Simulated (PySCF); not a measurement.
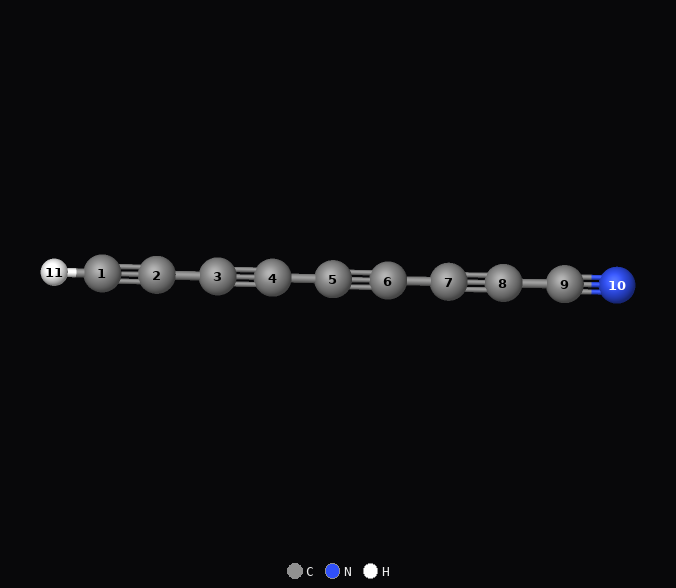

The atoms are numbered. The geometry was computed by an optimisation with PBE0-D3(BJ)/def2-TZVP. No frequency run is at hand to confirm it as a minimum.

**Describe the coordination of atom 1.**

C1 has 2 neighbours (C2 at 1.21, H11 at 1.07 Å); the arrangement is linear.

**Describe the coordination of atom 9.**

C9 has 2 neighbours (C8 at 1.36, N10 at 1.16 Å); the arrangement is linear.

**How are the neighbours of atom 5 arranged?**

C5 has 2 neighbours (C4 at 1.34, C6 at 1.22 Å); the arrangement is linear.

**Describe the coordination of atom 2.**

C2 has 2 neighbours (C1 at 1.21, C3 at 1.35 Å); the arrangement is linear.

Time and hardware: the PBE0-D3(BJ)/def2-TZVP geometry optimisation behind this (11 atoms in its input) needed 4.5 min of wall time on one thread of Arm Neoverse V1, with a peak memory of 1.7 GiB. The host was shared, so the time is rough.
